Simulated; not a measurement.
**Geometry relaxation of GaAs**

GaAs (2 atoms in the cell), computed with DFT, RPBE, plane waves, PAW, no spin polarisation.

The structure was built on a prototype by a generator; it need not be a known phase.

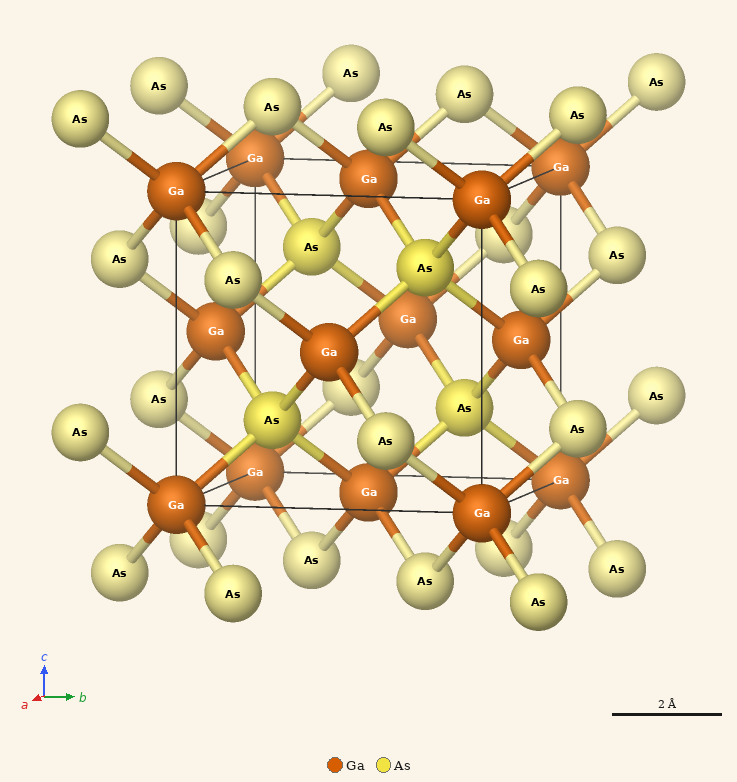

*The structure as given in the input (ball-and-stick view of the cell 4 times as large as that of the calculation, set on its symmetry axes, seen slightly off an axis; neighbours outside the cell are drawn fainter). An atom can appear more than once, as a periodic image.*

## Summary

| quantity | value |
| --- | --- |
| outcome | converged |
| space group (tolerance 0.01 Å) | F-43m (216) |
| electrons treated | 28 |
| free energy | −8651.3289 eV |
| Fermi energy | 7.645 eV |
| pressure | 0.04 GPa |
| final volume | 48.85 Å³ |
| largest force (length of the vector) at the end | 0.001 eV/Å |
| final cell | a = 4.103 Å, b = 4.103 Å, c = 4.103 Å, α = 60.01°, β = 60.01°, γ = 60.01° |
| hardware | 1 thread of Arm Neoverse V2, 112 GiB of memory available, shared host |
| wall time | 27 s |
| peak memory | 0.44 GiB |

## Remarks

Settings chosen away from the usual ones: kpoints.mp_grid.shift = [0.5, 0.5, 0.5], hamiltonian.xc = "rpbe". The program warns: the k-point mesh lowers the symmetry that the run can use.

## Input file
```yaml
crystal:
  lattice:
    - [0.0, 2.897629242, 2.897629242]
    - [2.897629242, 0.0, 2.897629242]
    - [2.897629242, 2.897629242, 0.0]
  atoms:
    - { symbol: Ga, position: [0.0, 0.0, 0.0] }
    - { symbol: As, position: [0.25, 0.25, 0.25] }
kpoints:
  mp_grid: { grid: [11, 11, 11], shift: [0.5, 0.5, 0.5] }
scf:
  occupations: { method: fermi_dirac, width: 0.08 }
hamiltonian:
  xc: rpbe
  pseudopotentials: { kind: paw }
output:
  forces: true
  stress: true
relax:
  f_tol: 0.005
  max_steps: 40
  cell: {}
```

Command:
```bash
dft run input.yaml --threads 1 --pin off --max-ram 2048MiB --backend cpu --events-out ev --progress --plain --runs-dir out
```

## Output
```
Warning: crystal.symmetry: narrowed to the stabiliser of the k-point mesh — unitary ops 24 → 6; excluded 18 operations that carry a point of the 11×11×11 mesh (shift [0.5, 0.5, 0.5]) off the mesh (the run samples exactly the mesh kpoints.mp_grid names, as under crystal.symmetry.detect: false, and its converged state has the mesh's symmetry, not the crystal's; ε∞, the Born charges and the force constants of a linear response (`dielectric:` by the response, `phonons.method: dfpt`) are averaged over those of the crystal's operations that the state keeps within a tolerance, where `mesh_tensors`, `unaveraged_element` or `gamma_mean_max_change_ev_ang2` stands beside them; a row that `dielectric.field_direction` solves alone is averaged likewise, with nothing beside; a Γ-centred mesh of equal divisions is mapped onto itself by every operation and keeps the whole group, as does a half-shifted one under kpoints.further_shifts: images)
Engine: dft, aarch64-unknown-linux-gnu
Pseudopotentials: kind: paw
Pseudopotential: Ga, paw, valence charge 13, recommended cutoff 420 eV (normal), Ga.paw
Pseudopotential: As, paw, valence charge 15, recommended cutoff 420 eV (normal), As.paw
Functional definition: RPBE
  parameter kappa = 0.804
  parameter beta = 0.06672455060314922
  exchange = rpbe_x(kappa = kappa, mu = beta*pi^2/3)
  correlation = pbe_c(beta = beta)
Crystal: 2 atoms, lattice volume = 48.658 Å³
Basis set: ecut = 420 eV, 941 PW (Γ), exchange–correlation on 60×60×60 points (8 copies of the dense FFT grid, shifted against one another)
Bands: 18, of which v1, the nominal top of the filled ones, is band 14 counted from 1 (13 counted from 0)
Symmetry: 6 space group operations
k-points: 146 of 1331 (time reversal used)
Non-local potential: Ga, projectors of the file, l = 0: 2, l = 1: 2, l = 2: 3, l = 3: 1
Non-local potential: As, projectors of the file, l = 0: 2, l = 1: 2, l = 2: 3, l = 3: 1
PAW form: soft (Blöchl's): semilocal exchange-correlation on the pseudo side does not see the compensation charge
PAW frozen core: Ga, regenerated for the run's functional, and the local potential with it (the file was generated under x = pbe(κ = 0.804, μ = 0.2195149727645171), c = pbe(β = 0.06672455060314922))
PAW frozen core: As, regenerated for the run's functional, and the local potential with it (the file was generated under x = pbe(κ = 0.804, μ = 0.2195149727645171), c = pbe(β = 0.06672455060314922))
PAW one-centre angular grid: Ga, 590 points (default); XC on 64 Gauss nodes
PAW one-centre angular grid: As, 590 points (default); XC on 64 Gauss nodes
Initial density: superposition of atomic densities (neutral atoms: chi_scale 0, normalization atom), corrected by the library's trained network
Initial wavefunctions: pseudopotential atomic-orbital guess
Functional: x = rpbe, c = pbe(β = 0.06672455060314922)
SCF iter   1: F=—  HF=-8651.330104 eV  |F-HF|=—  |Δ(HF+E_count)|=         —  Δρ=2.76e-3  dr2=2.29e-3  ethr=1.77e-3  ⟨swp⟩=5.5  Hψ=12379  notcnv=0
preconditioner: auto → none  [insulator: Δε(μ)=0.692 eV  Ē_g=15.210 eV  σ=0.080 eV  W_gap=0.97  n_scr=14 (ndim 8)  ℏωp=22.6 eV  f_vac=0.111  D(μ)=0.00/eV (n_scr^D=0)  ε∞_Penn≈3.2]
SCF iter   2: F=—  HF=-8651.328880 eV  |F-HF|=—  |Δ(HF+E_count)|=   1.22e-3  Δρ=8.93e-4  dr2=5.07e-4  ethr=8.17e-6  ⟨swp⟩=2.6  Hψ=5899  notcnv=0
SCF iter   3: F=—  HF=-8651.328655 eV  |F-HF|=—  |Δ(HF+E_count)|=   2.25e-4  Δρ=4.53e-4  dr2=7.32e-5  ethr=1.81e-6  ⟨swp⟩=2.0  Hψ=3942  notcnv=0
SCF iter   4: F=—  HF=-8651.328671 eV  |F-HF|=—  |Δ(HF+E_count)|=   1.64e-5  Δρ=1.27e-4  dr2=3.68e-6  ethr=2.62e-7  ⟨swp⟩=2.0  Hψ=3212  notcnv=0
SCF iter   5: F=—  HF=-8651.328674 eV  |F-HF|=—  |Δ(HF+E_count)|=   2.28e-6  Δρ=3.91e-5  dr2=4.99e-7  ethr=1.31e-8  ⟨swp⟩=2.0  Hψ=4672  notcnv=0
SCF iter   6: F=-8651.328675 eV  HF=-8651.328674 eV  |F-HF|=8.11e-8  |Δ(HF+E_count)|=   7.91e-7  Δρ=6.96e-6  dr2=2.58e-8  ethr=3.57e-10  ⟨swp⟩=4.5  Hψ=9315  notcnv=0
SCF 1 converged in 6 iterations: F = -8651.328675 eV  dr2 = 2.58e-8
  greatest PAW one-centre occupation: 0.999 electrons in one spin orbital (limit 2), on the As atom at site 1 (counted from 0), in its partial waves of l = 2
relax step   1: F+E_penalty+E_count = -8651.32867458 eV  Δ(F+E_penalty+E_count) = +0.000e0 eV  max|allowed force component| = 1.259e-3 eV/Å  Δτ_max = 0.0000 Å  P = +0.268 GPa  Ω = 48.658 Å³  (6 SCF iters, dr2 threshold 1.00e-7 eV, accepted)
Crystal: 2 atoms, lattice volume = 48.855 Å³
Initial density: handed on by an earlier stage of this run
Initial wavefunctions: those handed on with the density
iter 1 solved again at ethr=3.62e-8 eV; its pass at ethr=3.10e-3 eV (dr2=1.01e-5 eV) is discarded
SCF iter   1: F=—  HF=-8651.328820 eV  |F-HF|=—  |Δ(HF+E_count)|=         —  Δρ=1.39e-4  dr2=9.88e-6  ethr=3.62e-8  ⟨swp⟩=2.0  Hψ=14283  notcnv=0
preconditioner: auto → none  [insulator: Δε(μ)=0.681 eV  Ē_g=15.159 eV  σ=0.080 eV  W_gap=0.96  n_scr=14 (ndim 8)  ℏωp=22.5 eV  f_vac=0.111  D(μ)=0.00/eV (n_scr^D=0)  ε∞_Penn≈3.2]
SCF iter   2: F=—  HF=-8651.328823 eV  |F-HF|=—  |Δ(HF+E_count)|=   3.02e-6  Δρ=6.70e-5  dr2=2.15e-6  ethr=3.53e-8  ⟨swp⟩=2.1  Hψ=2944  notcnv=0
SCF iter   3: F=-8651.328824 eV  HF=-8651.328824 eV  |F-HF|=1.04e-7  |Δ(HF+E_count)|=   1.55e-6  Δρ=1.40e-5  dr2=9.12e-8  ethr=6.55e-10  ⟨swp⟩=3.0  Hψ=10428  notcnv=0
SCF 2 converged in 3 iterations: F = -8651.328824 eV  dr2 = 9.12e-8
relax step   2: F+E_penalty+E_count = -8651.32882412 eV  Δ(F+E_penalty+E_count) = -1.495e-4 eV  max|allowed force component| = 3.651e-4 eV/Å  Δτ_max = 0.0003 Å  P = +0.043 GPa  Ω = 48.855 Å³  energy of the carried Pulay correction = -4.118e-5 eV  (3 SCF iters, dr2 threshold 1.83e-7 eV, accepted)
Initial wavefunctions: pseudopotential atomic-orbital guess (no wavefunctions were taken with the density)
iter 1 solved again at ethr=2.09e-7 eV; its pass at ethr=3.10e-3 eV (dr2=5.84e-5 eV) is discarded
SCF iter   1: F=—  HF=-8651.327250 eV  |F-HF|=—  |Δ(HF+E_count)|=         —  Δρ=2.43e-4  dr2=6.99e-7  ethr=2.09e-7  ⟨swp⟩=2.8  Hψ=17906  notcnv=0
preconditioner: auto → none  [insulator: Δε(μ)=0.681 eV  Ē_g=15.161 eV  σ=0.080 eV  W_gap=0.96  n_scr=14 (ndim 8)  ℏωp=22.5 eV  f_vac=0.111  D(μ)=0.00/eV (n_scr^D=0)  ε∞_Penn≈3.2]
SCF iter   2: F=—  HF=-8651.328464 eV  |F-HF|=—  |Δ(HF+E_count)|=   1.21e-3  Δρ=1.22e-4  dr2=2.11e-7  ethr=2.50e-9  ⟨swp⟩=2.8  Hψ=4130  notcnv=0
SCF iter   3: F=—  HF=-8651.328809 eV  |F-HF|=—  |Δ(HF+E_count)|=   3.45e-4  Δρ=4.64e-5  dr2=5.73e-8  ethr=7.54e-10  ⟨swp⟩=2.5  Hψ=3461  notcnv=0
SCF iter   4: F=—  HF=-8651.328864 eV  |F-HF|=—  |Δ(HF+E_count)|=   5.55e-5  Δρ=8.66e-6  dr2=2.71e-8  ethr=2.05e-10  ⟨swp⟩=2.0  Hψ=3966  notcnv=0
SCF iter   5: F=—  HF=-8651.328865 eV  |F-HF|=—  |Δ(HF+E_count)|=   7.12e-7  Δρ=8.99e-7  dr2=2.99e-10  ethr=9.68e-11  ⟨swp⟩=2.0  Hψ=3948  notcnv=0
SCF iter   6: F=—  HF=-8651.328865 eV  |F-HF|=—  |Δ(HF+E_count)|=   5.79e-9  Δρ=2.17e-7  dr2=4.02e-11  ethr=1.07e-12  ⟨swp⟩=2.1  Hψ=4686  notcnv=0
SCF iter   7: F=-8651.328865 eV  HF=-8651.328865 eV  |F-HF|=1.76e-10  |Δ(HF+E_count)|=  1.82e-12  Δρ=1.06e-7  dr2=3.76e-12  ethr=1.00e-12  ⟨swp⟩=6.0  Hψ=11607  notcnv=0
SCF 3 converged in 7 iterations: F = -8651.328865 eV  dr2 = 3.76e-12
relax step   3: F+E_penalty+E_count = -8651.32886508 eV  Δ(F+E_penalty+E_count) = -4.095e-5 eV  max|allowed force component| = 3.575e-4 eV/Å  Δτ_max = 0.0000 Å  P = +0.043 GPa  Ω = 48.855 Å³  stress off target by 4.75e-2 GPa  SCF on the basis re-selected at this cell (its energy is not comparable with the rows above)  (7 SCF iters)
```

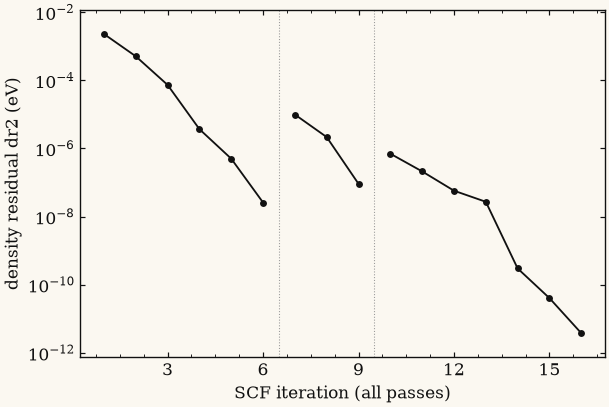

*Convergence of the self-consistent field: density residual dr2 against the SCF iteration. The dotted lines part the SCF passes of the relaxation: geometry steps, rejected trials and re-solves on a re-selected basis.*

The passes take 6, 3 and 7 iterations.

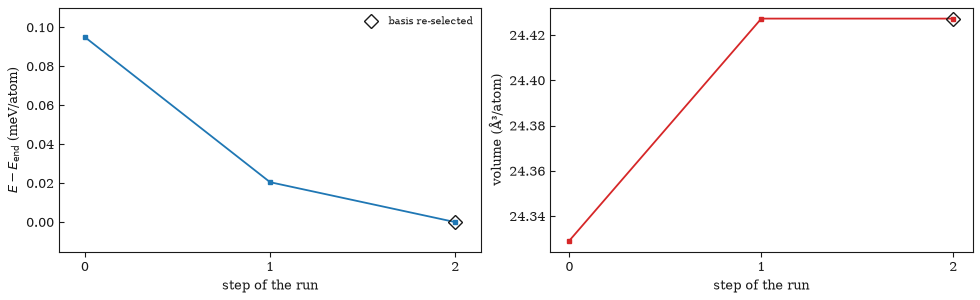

*Progress of the relaxation, step by step (the first geometry is step 0 here and step 1 in the log).*

No atom moves by more than 0.005 Å relative to the cell. Cell: a = b = c 4.098 → 4.103 Å (+0.1 %). Volume +0.4 %. The space group stays F-43m (No. 216). Over 1 geometry step the energy falls by 0.1 meV per atom. Largest force component: 0.0013 eV/Å at the start, 0.00036 eV/Å at the end. The pressure goes from 0.27 to 0.04 GPa. A last SCF at the same geometry on a re-selected plane-wave basis shifts the energy by next to nothing (0.0 meV per atom).

```
basis re-selected at this cell: Δ(F+E_penalty+E_count) = -4.095e-5 eV, ΔP = +0.000 GPa vs the last step (what re-selecting the basis moved, of the pressure what is left beyond the Pulay correction that the steps carried, after the strain that the cell walked since its last selection, with what the two solves' SCF thresholds leave and, on support functions, any second-order correction that the steps lacked; it is no measure of the basis error at this ecutwfc). This SCF's stress stands 4.75e-2 GPa from its target on what of the cell is left free (relax.cell.stress_tol is 5.00e-2 GPa) and its largest allowed force component is 3.58e-4 eV/Å (relax.f_tol is 5.00e-3 eV/Å): within both
SCF converged after 7 iterations
Free energy (F): -8651.328865 eV
Harris-Foulkes:  -8651.328865 eV  (|F-HF|=1.76e-10)
Internal energy: -8651.328768 eV  (E = F + TS)
E sigma→0 (E₀):  -8651.328817 eV
Entropy (-TS):   -0.000097 eV (-0.049 meV/atom)
Fermi energy:    7.644508 eV
--- Per-component energies (eV) ---
  E_band       = -332.853499
  E_kinetic    = 217.197442
  E_local      = -4027.147801  (includes V_loc(G=0)·N_el)
  E_nonlocal   = -247.348606
  E_hartree    = 2018.640319
  E_xc         = -147.538377
  E_vxc        = -135.745928  (∫ρ·V_xc dr)
  E_paw        = -3835.493808  (= ΣΔE_a)
  E_vpaw       = -177.089186  (= ΣTr[D̂ρ^β])
  E_aug_tail   = -0.000113  (compensation charges beyond the density's cutoff)
  E_ewald      = -2629.279601
  E_core_change = -0.358225  (= ΣΔE_core)
  E_smearing   = -0.000097  (= −TS)
  E_closure    = -0.000000  (closes the sum)
  Σ components = -8651.328865   (vs F -8651.328865, Δ=0.00e0)
--- Forces (eV/Å), atoms counted from 1 ---
  atom   1  Ga     0.00035750     0.00035750     0.00035750
  atom   2  As    -0.00035751    -0.00035751    -0.00035751
  max |Σ_I F_I| component: 5.18e-9 eV/Å
--- Stress (GPa, compression-positive) ---
        0.043414       0.002050       0.002050
        0.002050       0.043414       0.002050
        0.002050       0.002050       0.043414
  P = ⅓ Tr σ = 0.0434 GPa (0.434 kbar)
--- Relaxed structure (2 steps of the walk, 2 accepted, 1 SCFs on fresh bases) ---
  F+E_penalty+E_count = -8651.32886508 eV   max|allowed force component| = 3.575e-4 eV/Å   (the final SCF, on the basis selected at the relaxed cell)
  cell:  # Å, volume = 48.8546 Å³
    - [-0.0004902898080943936, 2.9012716294801026, 2.9012716294801026]
    - [2.9012716294801026, -0.0004902898080943947, 2.9012716294801026]
    - [2.9012716294801026, 2.9012716294801026, -0.000490289808094394]
  atoms:
    - { symbol: Ga, position: [-2.7979240239223457e-5, -2.7979240239223467e-5, -2.7979240239223464e-5] }
    - { symbol: As, position: [0.25002797924023923, 0.25002797924023923, 0.25002797924023934] }
```

## Trajectory as extended XYZ (Å, eV, eV/Å), 3 frames, from step=1 to step=3
```
2
Lattice="0.0000 2.8976 2.8976 2.8976 0.0000 2.8976 2.8976 2.8976 0.0000" Properties=species:S:1:pos:R:3:forces:R:3 step=1 energy=-8651.32868 pressure_GPa=0.27
Ga    0.0000    0.0000    0.0000   -0.0013  -0.0013  -0.0013
As    1.4488    1.4488    1.4488    0.0013   0.0013   0.0013
2
Lattice="-0.0005 2.9013 2.9013 2.9013 -0.0005 2.9013 2.9013 2.9013 -0.0005" Properties=species:S:1:pos:R:3:forces:R:3 step=2 energy=-8651.32882 pressure_GPa=0.04
Ga   -0.0002   -0.0002   -0.0002    0.0004   0.0004   0.0004
As    1.4507    1.4507    1.4507   -0.0004  -0.0004  -0.0004
2
Lattice="-0.0005 2.9013 2.9013 2.9013 -0.0005 2.9013 2.9013 2.9013 -0.0005" Properties=species:S:1:pos:R:3:forces:R:3 step=3 energy=-8651.32886 pressure_GPa=0.04
Ga   -0.0002   -0.0002   -0.0002    0.0004   0.0004   0.0004
As    1.4507    1.4507    1.4507   -0.0004  -0.0004  -0.0004
```
